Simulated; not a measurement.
## Wannier-function calculation of PtSe₂

PtSe₂ (P-3m1, 3 atoms in the cell), computed with maximally localised Wannier functions of PBE bands, plane waves, PAW, no spin polarisation.

The structure was built on a prototype by a generator. The geometry comes from this level: r2scan-rvv10. It belongs to a series of runs on one base structure; here: metal d and anion p, disentangled.

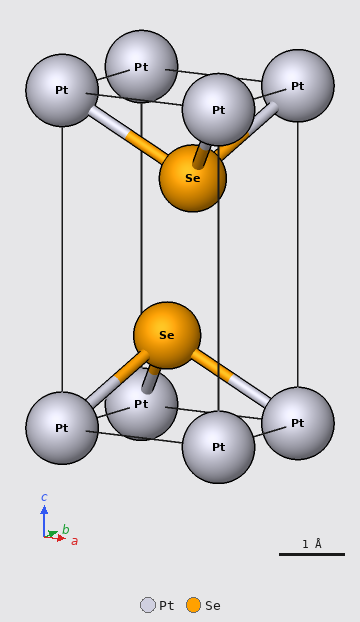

**Figure 1.** The structure (ball-and-stick view of the cell of the calculation, seen slightly off an axis). An atom can appear more than once, as a periodic image. Near neighbours in the periodic cell (some may lie outside the picture): Pt has 6 Se at 2.51 Å; Se has 3 Pt at 2.51 Å.

**The input**
```yaml
crystal:
  lattice:
    - [3.7286503637, 0.0, 0.0]
    - [-1.8643251819, 3.2291059368, 0.0]
    - [0.0, 0.0, 5.2771566385]
  atoms:
    - { symbol: Pt, position: [0.0, 0.0, 0.0] }
    - { symbol: Se, position: [0.3333333333, 0.6666666667, 0.2462188963] }
    - { symbol: Se, position: [0.6666666667, 0.3333333333, 0.7537811037] }
kpoints:
  mp_grid: { grid: [6, 6, 4] }
  band_path:
    path:
      - [[0.0, 0.0, 0.0], [0.5, -5.949199138247e-17, 8.252428084414e-18], [0.3333333333333, 0.3333333333333, 5.501618722943e-18], [0.0, 0.0, 0.0], [1.292710321335e-34, -9.990516945022e-35, 0.5], [0.5, -6.057368784367e-17, 0.5], [0.3333333333333, 0.3333333333333, 0.5], [1.292710321335e-34, -9.990516945022e-35, 0.5]]
      - [[0.5, -6.057368784367e-17, 0.5], [0.5, -5.949199138247e-17, 8.252428084414e-18]]
      - [[0.3333333333333, 0.3333333333333, 0.5], [0.3333333333333, 0.3333333333333, 5.501618722943e-18]]
    npoints: 10
hamiltonian:
  xc: pbe
scf:
  occupations: { method: fermi_dirac, width: 0.02 }
  n_extra_bands: 11
output:
  forces: false
  stress: false
  eigenvalues: true
  wannier:
    kmesh: [6, 6, 4]
    projections: [{ species: Pt, l: d, shell: 5 }, { species: Se, l: p, shell: 4 }]
    minimise: true
    write_hr: true
    conv_tol: 1.0e-08
    max_iter: 3000
    disentanglement: { window: [2.67, 21.67], frozen_window: [6.67, 13.67] }
  write_density: true
  write_potential: true
  elf: true
  volumetric_format: npy
```

**File wannier.win**
```
! dft wannier90 interface
! projections by site (counted from 0) and shell: 0 5D, 1 4P, 2 4P
! states of the run's bands (counted from 1): 1-33
num_bands = 33
num_wann  = 11
num_iter  = 2000
conv_tol = 1e-8
conv_window = 5
dis_win_min = 2.67
dis_win_max = 21.67
dis_froz_min = 6.67
dis_froz_max = 13.67
dis_num_iter = 10000
guiding_centres = true
write_hr = true

begin unit_cell_cart
Ang
       3.7286503637032986     2.88676021840642e-11                      0.0
      -1.8643251818766493       3.2291059367827093                      0.0
                      0.0                      0.0             5.2771566385
end unit_cell_cart

begin atoms_frac
Pt                       0.0                      0.0                      0.0
Se        0.3333333333333333       0.6666666666666666             0.2462188963
Se        0.6666666666666666       0.3333333333333333             0.7537811037
end atoms_frac

mp_grid = 6 6 4
```

Hardware: 4 threads of Arm Neoverse V1, 24 GiB of memory available, shared host.

Run as:
```bash
dft run input.yaml --threads 4 --pin off --max-ram 3686MiB --backend cpu --events-out ev --progress --plain --runs-dir out
```

**Output**
```
scf.n_extra_bands = 11 over 25 filled bands (N_el = 50.0): the run solves 36 bands
Engine: dft, aarch64-unknown-linux-gnu
Pseudopotentials: kind: paw
Pseudopotential: Pt, paw, valence charge 18, recommended cutoff 420 eV (normal), Pt.paw
Pseudopotential: Se, paw, valence charge 16, recommended cutoff 420 eV (normal), Se.paw
Functional definition: PBE
  parameter kappa = 0.804
  parameter beta = 0.06672455060314922
  exchange = pbe_x(kappa = kappa, mu = beta*pi^2/3)
  correlation = pbe_c(beta = beta)
Crystal: 3 atoms, lattice volume = 63.538 Å³
Basis set: ecut = 420 eV, 1241 PW (Γ)
Bands: 36, of which v1, the nominal top of the filled ones, is band 25 counted from 1 (24 counted from 0)
Symmetry: 12 space group operations
Space group: P-3m1 (ITA 164), of the structure as read, at distance tolerance 4.0e-5 Å
k-points: 24 of 144
Non-local potential: Pt, projectors of the file, l = 0: 3, l = 1: 2, l = 2: 2, l = 3: 1
Non-local potential: Se, projectors of the file, l = 0: 2, l = 1: 2, l = 2: 3, l = 3: 1
PAW form: soft (Blöchl's): semilocal exchange-correlation on the pseudo side does not see the compensation charge
PAW one-centre angular grid: Pt, 590 points (default); XC on 64 Gauss nodes
PAW one-centre angular grid: Se, 590 points (default); XC on 64 Gauss nodes
Initial density: superposition of atomic densities (neutral atoms: chi_scale 0, normalization atom), corrected by the library's trained network
Initial wavefunctions: pseudopotential atomic-orbital guess
Functional: x = pbe(κ = 0.804, μ = 0.2195149727645171), c = pbe(β = 0.06672455060314922)
SCF iter   1: F=—  HF=-23462.313771 eV  |F-HF|=—  |Δ(HF+E_count)|=         —  Δρ=3.05e-3  dr2=4.37e-3  ethr=1.77e-3  ⟨swp⟩=6.0  Hψ=3616  notcnv=0  defer=2
preconditioner: auto → LDOS  [insulator: Δε(μ)=0.217 eV  Ē_g=13.643 eV  σ=0.020 eV  W_gap=0.77  n_scr=22 (ndim 8)  ℏωp=21.9 eV  f_vac=0.051  D(μ)=0.55/eV (n_scr^D=2)  ε∞_Penn≈3.6  β→1.0]
SCF iter   2: F=—  HF=-23462.315456 eV  |F-HF|=—  |Δ(HF+E_count)|=   1.69e-3  Δρ=1.56e-3  dr2=2.42e-3  ethr=8.74e-6  ⟨swp⟩=2.0  Hψ=1481  notcnv=0  defer=103
SCF iter   3: F=—  HF=-23462.315003 eV  |F-HF|=—  |Δ(HF+E_count)|=   4.52e-4  Δρ=3.14e-4  dr2=7.21e-5  ethr=4.84e-6  ⟨swp⟩=2.0  Hψ=1122  notcnv=0  defer=103
SCF iter   4: F=—  HF=-23462.315002 eV  |F-HF|=—  |Δ(HF+E_count)|=   1.41e-6  Δρ=4.05e-5  dr2=9.76e-7  ethr=1.44e-7  ⟨swp⟩=2.2  Hψ=1071  notcnv=0  defer=103
SCF iter   5: F=—  HF=-23462.315003 eV  |F-HF|=—  |Δ(HF+E_count)|=   8.37e-7  Δρ=1.22e-5  dr2=1.72e-7  ethr=1.95e-9  ⟨swp⟩=2.0  Hψ=1064  notcnv=0  defer=103
SCF iter   6: F=-23462.315003 eV  HF=-23462.315003 eV  |F-HF|=1.02e-8  |Δ(HF+E_count)|=   2.93e-9  Δρ=3.71e-6  dr2=5.95e-9  ethr=2.00e-10  ⟨swp⟩=6.4  Hψ=2919  notcnv=0
SCF 1 converged in 6 iterations: F = -23462.315003 eV  dr2 = 5.95e-9
  greatest PAW one-centre occupation: 1.000 electrons in one spin orbital (limit 2), on the Pt atom at site 0 (counted from 0), in its partial waves of l = 0
```

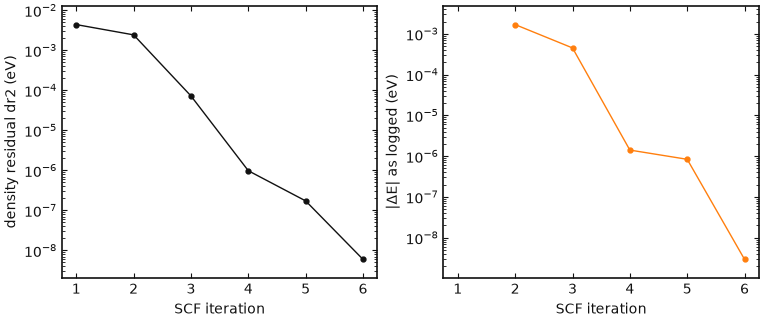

**Figure 2.** Convergence of the self-consistent field: density residual dr2 and size of the energy change against the SCF iteration. The residual falls at every step.

```
NSCF: frozen V_eff on 93 k-points
NSCF: frozen V_eff on 27 k-points
WARN: eigensolver did not converge (k=11): 1 band(s) unlocked after 20 sweeps at ethr=1.97e-12 eV (storage-precision floor; scheduled 1.00e-12 eV) (lowest unlocked band 35, counted from 0; max residual 2.50e-6 eV among the unlocked bands, 2.50e-6 eV over every band; other slots of this pass that fall short are told together in one closing line; warning suppressed until the next SCF loop or pass starts)
the Wannier pass solved 27 of the 144 points of its mesh, and has the states at the others by symmetry: states obtained by the crystal's operations at points that were solved too leave a residual of 2.50e-13 eV (read by the count's bands and the next), within 1.11e-5 eV
NSCF: frozen V_eff on 27 k-points
the Wannier pass solved 27 of the 144 points of its mesh, and has the states at the others by symmetry: states obtained by the crystal's operations at points that were solved too leave a residual of 5.35e-13 eV (read by the count's bands and the next), within 1.11e-5 eV
SCF converged after 6 iterations
Free energy (F): -23462.315003 eV
Harris-Foulkes:  -23462.315003 eV  (|F-HF|=1.02e-8)
Internal energy: -23462.314286 eV  (E = F + TS)
E sigma→0 (E₀):  -23462.314644 eV
Entropy (-TS):   -0.000717 eV (-0.239 meV/atom)
Fermi energy:    12.503992 eV
--- Per-component energies (eV) ---
  E_band       = -994.525772
  E_kinetic    = 874.468912
  E_local      = -7041.728680  (includes V_loc(G=0)·N_el)
  E_nonlocal   = -990.557718
  E_hartree    = 3258.132421
  E_xc         = -470.532347
  E_vxc        = -499.697866  (∫ρ·V_xc dr)
  E_paw        = -13277.870360  (= ΣΔE_a)
  E_vpaw       = 146.727197  (= ΣTr[D̂ρ^β])
  E_aug_tail   = -0.000945  (compensation charges beyond the density's cutoff)
  E_ewald      = -5814.225569
  E_smearing   = -0.000717  (= −TS)
  E_closure    = 0.000000  (closes the sum)
  Σ components = -23462.315003   (vs F -23462.315003, Δ=0.00e0)
--- Band table (eV; the first three rows and the last of 24) ---
  k-point 0: bands = ["-86.9811", "-41.2167", "-41.2167", "-41.1494", "-35.9907", "-35.9907", "-35.9888", "-35.9888", "-35.9735", "-35.9735", "-35.9697", "-35.9697", "-35.9642", "-35.9638", "-2.9333", "-0.4588", "5.5236", "6.2514", "6.2514", "8.5796", "8.5796", "9.8962", "11.4749", "11.4749", "12.6735", "14.0154", "14.0154", "16.3409", "16.5093", "19.8760", "19.8760", "24.1693", "24.8168", "24.8901", "24.8901", "24.9049"]
  k-point 1: bands = ["-86.9811", "-41.2167", "-41.2167", "-41.1494", "-35.9907", "-35.9907", "-35.9889", "-35.9889", "-35.9731", "-35.9731", "-35.9700", "-35.9700", "-35.9642", "-35.9638", "-2.7503", "-0.8532", "6.1748", "6.2701", "6.2701", "8.5694", "8.5694", "9.8445", "11.2966", "11.2966", "11.5846", "14.3383", "14.3383", "16.7100", "17.6228", "19.6935", "19.6935", "22.6757", "23.1589", "23.1589", "23.4222", "24.7827"]
  k-point 2: bands = ["-86.9811", "-41.2167", "-41.2167", "-41.1494", "-35.9906", "-35.9906", "-35.9889", "-35.9889", "-35.9727", "-35.9727", "-35.9705", "-35.9705", "-35.9642", "-35.9638", "-2.4793", "-1.3103", "6.2890", "6.2890", "7.0074", "8.5599", "8.5599", "9.6133", "10.6915", "11.1401", "11.1401", "14.6647", "14.6647", "17.2521", "18.5804", "19.4503", "19.4503", "21.4664", "22.0614", "22.5627", "22.5627", "25.8842"]
  k-point 23: bands = ["-86.9809", "-41.2238", "-41.2238", "-41.1487", "-35.9902", "-35.9898", "-35.9898", "-35.9888", "-35.9727", "-35.9714", "-35.9714", "-35.9711", "-35.9636", "-35.9636", "-1.0346", "-1.0346", "6.2819", "6.2819", "6.3098", "8.0339", "8.0339", "8.5191", "8.9151", "10.0836", "10.0836", "14.2604", "14.2604", "18.7922", "19.5021", "19.5021", "20.0793", "22.4346", "22.6440", "22.6440", "23.6206", "25.4911"]
Wannier search: line search 1 of at most 3000: gauge-dependent spread (as the search counts it) 0.9646381 Å², largest recent change 2.1e-1 Å² and fall left 1.1e-4 Å² against conv_tol 1.0e-8 Å², 0 stops escaped
WARN: [file] 78 periodic images of 72 elements of H(R) lie 4.88e-4 to 1.95e-3 Å beyond their element's nearest image, near the 9.77e-4 Å window within which an element is shared among its images; whether they share it moves the interpolated H(k) by 1.7e-3 eV (Frobenius norm, root mean square over the Brillouin zone); at the model's own mesh points H(k) does not change
```

**File rho_z.tsv**
```
# z_ang	rho[e/angstrom^3]
# format = dft-planar-average/11
# lattice	3.728650364	0.000000000	0.000000000
# lattice	-1.864325182	3.229105937	0.000000000
# lattice	0.000000000	0.000000000	5.277156639
# sites	3
# site	78	0.000000000	0.000000000	0.000000000
# site	34	-0.000000000	2.152737291	1.299335683
# site	34	1.864325182	1.076368646	3.977820955
0.000000	1.398018e0
0.146588	1.329189e0
0.293175	1.155419e0
0.439763	9.383240e-1
0.586351	7.456180e-1
0.732938	6.595153e-1
0.879526	7.664752e-1
1.026114	1.102649e0
1.172701	1.518287e0
1.319289	1.657710e0
1.465877	1.352399e0
1.612465	8.642913e-1
1.759052	4.953355e-1
1.905640	2.968168e-1
2.052228	1.991607e-1
2.198815	1.451580e-1
2.345403	1.096491e-1
2.491991	8.871609e-2
2.638578	8.203472e-2
2.785166	8.871609e-2
2.931754	1.096491e-1
3.078341	1.451580e-1
3.224929	1.991607e-1
3.371517	2.968168e-1
3.518104	4.953355e-1
3.664692	8.642913e-1
3.811280	1.352399e0
3.957867	1.657710e0
4.104455	1.518287e0
4.251043	1.102649e0
4.397631	7.664752e-1
4.544218	6.595153e-1
4.690806	7.456180e-1
4.837394	9.383240e-1
4.983981	1.155419e0
5.130569	1.329189e0
```

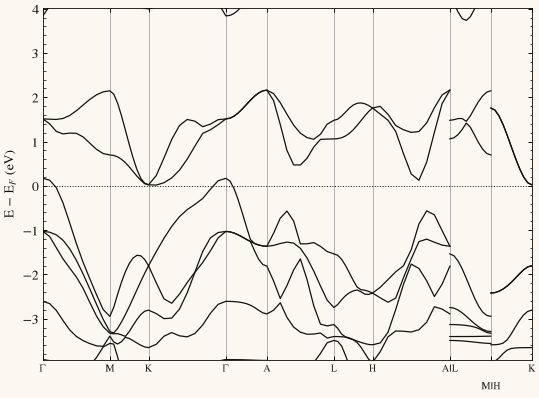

**Figure 3.** Band structure along Γ–M–K–Γ–A–L–H–A|L–M|H–K, with energies from the Fermi level. Bands cross the Fermi level: a metal at this level of theory.

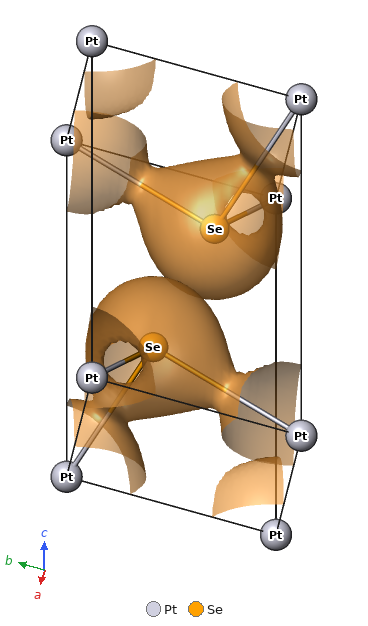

**Figure 4.** Isosurface of the valence charge density (pseudo) at 0.5 e/Å³ (orange), seen at an oblique angle. Sticks mark near contacts. The outline is the cell set on symmetry axes. At this value the density is joined into sheets; it holds about 85 % of the electrons treated as valence (semicore included). On the grid the lowest density along these lines, outside the cores, is 0.58 e/Å³ (Pt–Se, 2.51 Å). In a PAW calculation such maps are meaningful between the atoms, not at the nuclei.

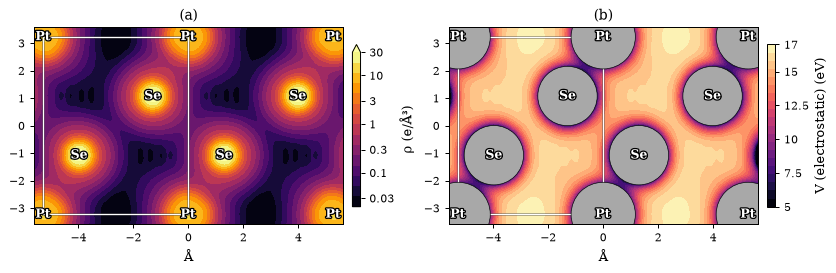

**Figure 5.** (a) valence pseudo-density; (b) electrostatic potential (local pseudopotential plus Hartree) felt by an electron on the (110) plane of the conventional cell. Grey discs, where drawn, cover atomic cores. Pt–Se (2.51 Å): the density is about 0.58 e/Å³ at the midpoint. Away from the nuclei the density in this plane falls to 0.02 e/Å³ at its lowest. Outside the cores the potential energy rises away from the atoms and is highest about 2.5 Å from the nearest atoms; outside the discs it spans about 11 eV, and its zero is arbitrary.

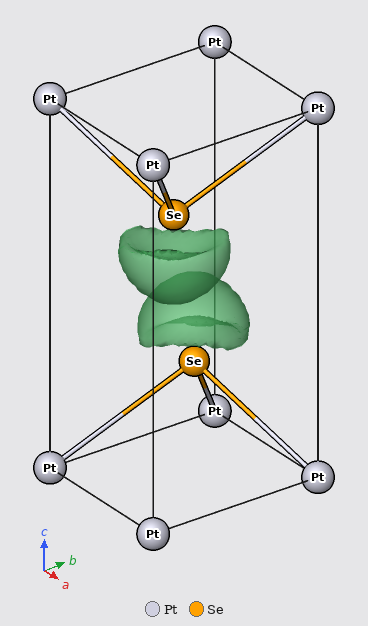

**Figure 6.** Isosurface of the ELF at 0.8 (green), seen slightly off an axis. Only the valence region is drawn (cores and ρ < 0.01 e/Å³ removed). Sticks mark near contacts. The outline is the cell set on symmetry axes. Along the contacts the grid gives the following. Pt–Se (2.51 Å): the ELF is about 0.50 at the midpoint.

**Results in brief**

```json
{"quantity": "outcome", "value": "converged"}
{"quantity": "space group (tolerance 0.01 Å)", "value": "P-3m1 (164)"}
{"quantity": "electrons treated", "value": "50"}
{"quantity": "free energy", "value": "−23462.3150 eV"}
{"quantity": "total spread of the Wannier functions", "value": "18.656 Å²"}
{"quantity": "Fermi energy", "value": "12.504 eV"}
{"quantity": "band gap", "value": "none (metallic)"}
{"quantity": "wall time", "value": "6.6 s (CPU time 22 s)"}
{"quantity": "peak memory", "value": "0.46 GiB"}
```

**Remarks**

Warnings of the run: the eigensolver left some states unconverged. Spin–orbit coupling is left out, which matters for Pt.
